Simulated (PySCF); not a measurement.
## What a change does: excited-state calculation on CH₃F₃Si

System: CH₃F₃Si.
Method of the first run: TDDFT LC-wPBE/def2-SVPD, vertical, gas phase, core orbitals frozen in the response (PySCF 2.14.0).

The geometry comes from this level: PBE0-D3(BJ)/def2-SVP. Text and figures count atoms from 1; the logs count them from 0 in places.

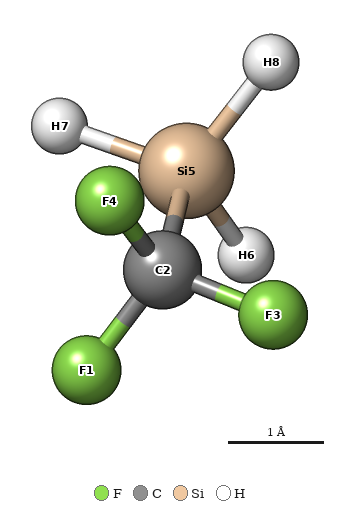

**Figure 1.** The structure as given in the input (ball-and-stick view, seen at an oblique angle; atoms are numbered from 1 in the order of the input).

## Input, the first run
```
{"job": {"kind": "uv", "xc": "LC-wPBE", "basis": "def2-SVPD", "ip": true}, "charge": 0, "multiplicity": 1}
F      1.415657    -0.235402    -1.271938
C      0.948144    -0.126120    -0.019377
F      1.586456     0.903880     0.554095
F      1.311069    -1.236358     0.639985
Si    -0.967560     0.124068     0.006106
H     -1.267480     1.377603    -0.737399
H     -1.587033    -1.055895    -0.655486
H     -1.389816     0.226947     1.429282
```

The first line tells a small driver script what to run in PySCF; the rest is the geometry in Å.

Launched with:
```bash
OMP_NUM_THREADS=1 python <driver script> task.json out
```

Hardware: 1 CPU thread, shared host.

## Output (the first run)
```
coarse grid: 7832 points
cycle   1  E = -628.0642187193  dE =  5.433e-01  |g| = 8.854e-01  |ddm| = 2.806e+00
cycle   2  E = -628.0764377127  dE = -1.222e-02  |g| = 9.513e-01  |ddm| = 1.280e+00
cycle   3  E = -628.2178316181  dE = -1.414e-01  |g| = 5.468e-02  |ddm| = 6.348e-01
cycle   4  E = -628.2185011466  dE = -6.695e-04  |g| = 1.883e-02  |ddm| = 1.087e-01
cycle   5  E = -628.2186243107  dE = -1.232e-04  |g| = 3.831e-03  |ddm| = 5.409e-02
cycle   6  E = -628.2186277224  dE = -3.412e-06  |g| = 7.304e-04  |ddm| = 1.330e-02
final grid: 74064 points
cycle   7  E = -628.3268542064  dE = -3.140e-05  |g| = 1.310e-02  |ddm| = 4.030e-02
cycle   8  E = -628.3268516562  dE =  2.550e-06  |g| = 1.365e-02  |ddm| = 1.464e-02
cycle   9  E = -628.3268808887  dE = -2.923e-05  |g| = 4.023e-04  |ddm| = 7.521e-03
cycle  10  E = -628.3268809353  dE = -4.661e-08  |g| = 1.757e-04  |ddm| = 6.869e-04
cycle  11  E = -628.3268809453  dE = -9.937e-09  |g| = 2.730e-05  |ddm| = 3.236e-04
cycle  12  E = -628.3268809457  dE = -4.876e-10  |g| = 1.208e-05  |ddm| = 7.788e-05
converged SCF energy = -628.3268809457

Static polarisability (au): isotropic 43.282, principal 41.954 41.969 45.925

Singlet excitations
state   eV       nm        f      main configurations
  1   9.2533    134.0   0.00072   H-1->L+1 0.66, H->L+3 0.19
  2   9.2542    134.0   0.00072   H-2->L+1 0.66, H->L+2 0.19
  3   9.5399    130.0   0.05366   H->L+1 0.78, H->L 0.16
  4   9.6404    128.6   0.00928   H->L+3 0.57, H-1->L+1 0.16, H->L+2 0.08
  5   9.6414    128.6   0.00932   H->L+2 0.56, H-2->L+1 0.17, H->L+3 0.08
  6   9.8113    126.4   0.00000   H-2->L+3 0.46, H-1->L+2 0.46
  7  10.2720    120.7   0.29496   H->L 0.76, H->L+1 0.12
  8  10.3715    119.5   0.25496   H-1->L 0.88
  9  10.3724    119.5   0.25616   H-2->L 0.88
 10  10.8767    114.0   0.15910   H-2->L+2 0.30, H-1->L+3 0.30, H->L+6 0.11

Triplet excitations (Tamm-Dancoff, eV): 8.3896 8.5294 8.5297 8.6156
Vertical ionisation energy (delta-SCF) = 12.3562 eV
```

For the second run the input was changed thus:
```diff
-"xc": "LC-wPBE"
+"xc": "wB97X-D"
```

Predict how the results change.

The total energies belong to different methods, so their difference says nothing on which is more stable or more accurate. The HOMO goes from −12.49 to −11.66 eV. The LUMO goes from 2.00 to 1.81 eV. The dipole moment goes from 2.22 to 2.18 D. The lowest excitation goes from 9.25 to 9.06 eV. The strongest computed line goes from 10.27 to 9.78 eV (the strongest in each run, whichever transition that is). The functional changes from LC-wPBE to wB97X-D. The number of SCF iterations is the same.

## Output (the second run)
```
coarse grid: 7832 points
cycle   1  E = -628.2814457689  dE =  5.149e-01  |g| = 8.448e-01  |ddm| = 2.829e+00
cycle   2  E = -628.2653700746  dE =  1.608e-02  |g| = 9.758e-01  |ddm| = 1.271e+00
cycle   3  E = -628.4165293762  dE = -1.512e-01  |g| = 4.465e-02  |ddm| = 6.457e-01
cycle   4  E = -628.4169498956  dE = -4.205e-04  |g| = 1.632e-02  |ddm| = 9.091e-02
cycle   5  E = -628.4170198880  dE = -6.999e-05  |g| = 3.265e-03  |ddm| = 3.787e-02
cycle   6  E = -628.4170234442  dE = -3.556e-06  |g| = 8.250e-04  |ddm| = 9.623e-03
final grid: 74064 points
cycle   7  E = -628.4970789606  dE = -9.256e-05  |g| = 7.413e-03  |ddm| = 9.637e-02
cycle   8  E = -628.4970810902  dE = -2.130e-06  |g| = 7.618e-03  |ddm| = 1.512e-02
cycle   9  E = -628.4970891883  dE = -8.098e-06  |g| = 5.737e-04  |ddm| = 4.213e-03
cycle  10  E = -628.4970892635  dE = -7.519e-08  |g| = 3.368e-04  |ddm| = 1.399e-03
cycle  11  E = -628.4970892879  dE = -2.446e-08  |g| = 3.433e-05  |ddm| = 4.574e-04
cycle  12  E = -628.4970892884  dE = -4.043e-10  |g| = 2.065e-05  |ddm| = 8.331e-05
converged SCF energy = -628.4970892884

Static polarisability (au): isotropic 43.725, principal 42.315 42.329 46.530

Singlet excitations
state   eV       nm        f      main configurations
  1   9.0643    136.8   0.00085   H-1->L 0.65, H->L+3 0.25
  2   9.0647    136.8   0.00083   H-2->L 0.65, H->L+2 0.25
  3   9.1390    135.7   0.05012   H->L 0.93
  4   9.3956    132.0   0.00748   H->L+3 0.64, H-1->L 0.20
  5   9.3966    131.9   0.00752   H->L+2 0.63, H-2->L 0.21
  6   9.6234    128.8   0.00000   H-2->L+3 0.48, H-1->L+2 0.48
  7   9.7812    126.8   0.22249   H->L+1 0.88
  8  10.0016    124.0   0.17355   H-1->L+1 0.92
  9  10.0027    124.0   0.17460   H-2->L+1 0.92
 10  10.4724    118.4   0.18221   H-2->L+3 0.32, H-1->L+2 0.31, H->L+6 0.13

Triplet excitations (Tamm-Dancoff, eV): 8.2580 8.5921 8.5932 8.6369
Vertical ionisation energy (delta-SCF) = 12.2164 eV
```

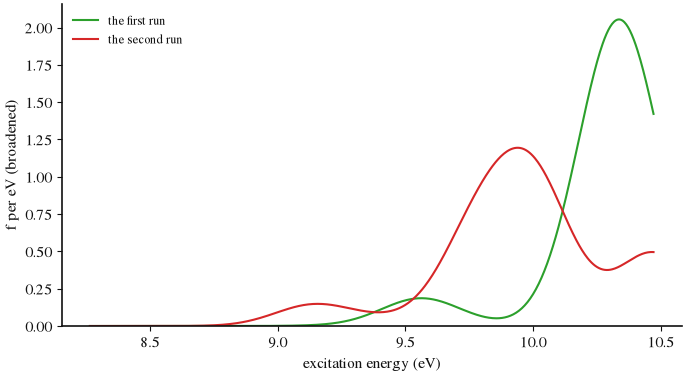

**Figure 2.** Absorption of the two runs from their computed states, each broadened by a Gaussian of 0.35 eV full width; the range ends where the shorter list of states ends.

## The two runs side by side

| quantity | the first run | the second run |
| --- | --- | --- |
| outcome | converged | converged |
| total energy (hartree) | −628.326881 | −628.497089 |
| HOMO (eV) | −12.49 | −11.66 |
| LUMO (eV) | 2.00 | 1.81 |
| dipole moment (D) | 2.22 | 2.18 |
| lowest excitation (eV) | 9.25 | 9.06 |
| SCF iterations | 12 | 12 |
| strongest computed line (eV) | 10.27 | 9.78 |
| basis functions | 137 | 137 |
| wall time (shared host) | 52 s | 35 s |

Hardware used for the timed runs behind this: one thread of AMD EPYC 9R45. The machines were shared with other jobs.
